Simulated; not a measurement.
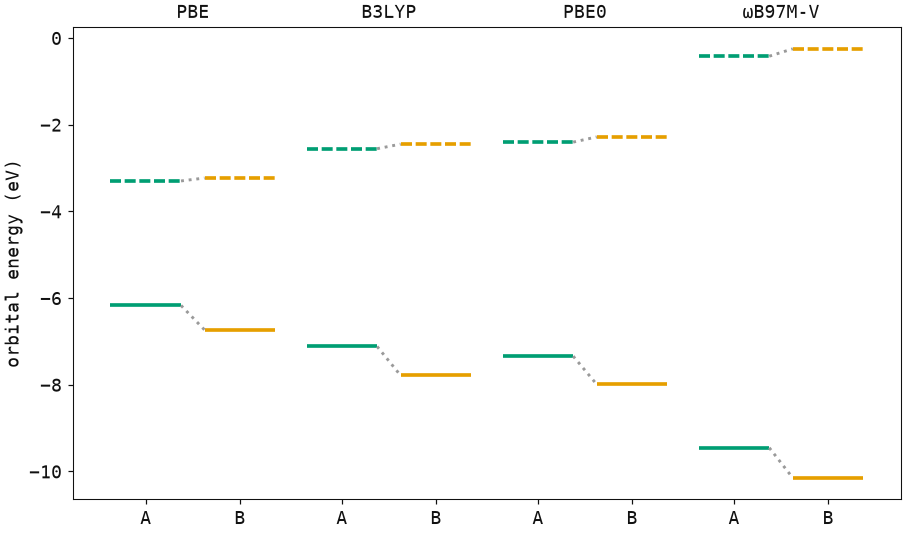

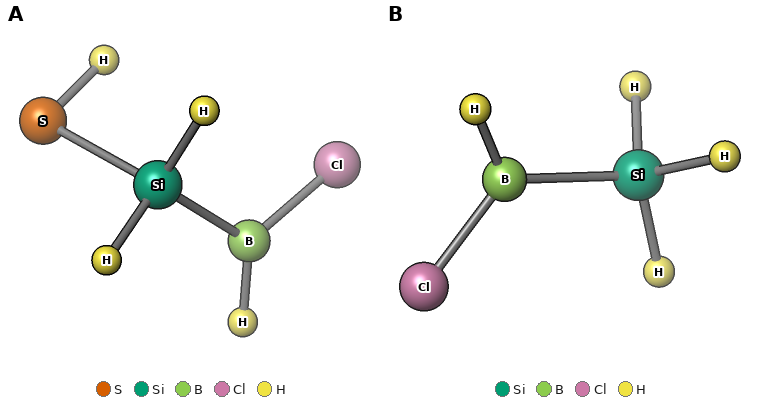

One change: A, BSiH₄SCl (SMILES S[SiH2]BCl), becomes B, BSiH₄Cl (SMILES [SiH3]BCl). SH on Si is replaced by H. HOMO (solid) and LUMO (dashed) computed in def2-TZVPP at PBE0-D4/def2-TZVP geometries, both minima by their frequencies, gas phase.

What does the change do to HOMO and LUMO?

Answer. PBE: the HOMO falls by 0.56 eV, the LUMO rises by 0.07 eV, and the separation goes from 2.87 to 3.50 eV. B3LYP: the HOMO falls by 0.67 eV, the LUMO rises by 0.11 eV, and the separation goes from 4.56 to 5.34 eV. PBE0: the HOMO falls by 0.65 eV, the LUMO rises by 0.12 eV, and the separation goes from 4.94 to 5.71 eV. ωB97M-V: the HOMO falls by 0.70 eV, the LUMO rises by 0.17 eV, and the separation goes from 9.03 to 9.90 eV.

Do the functionals agree on the effect?

Answer. They agree on the direction for both levels; the HOMO shift lies between −0.70 and −0.56 eV and the LUMO shift between 0.07 and 0.17 eV, while the separations themselves differ by up to 6.4 eV between functionals.

Known limits of this run: one conformer of each flexible molecule.
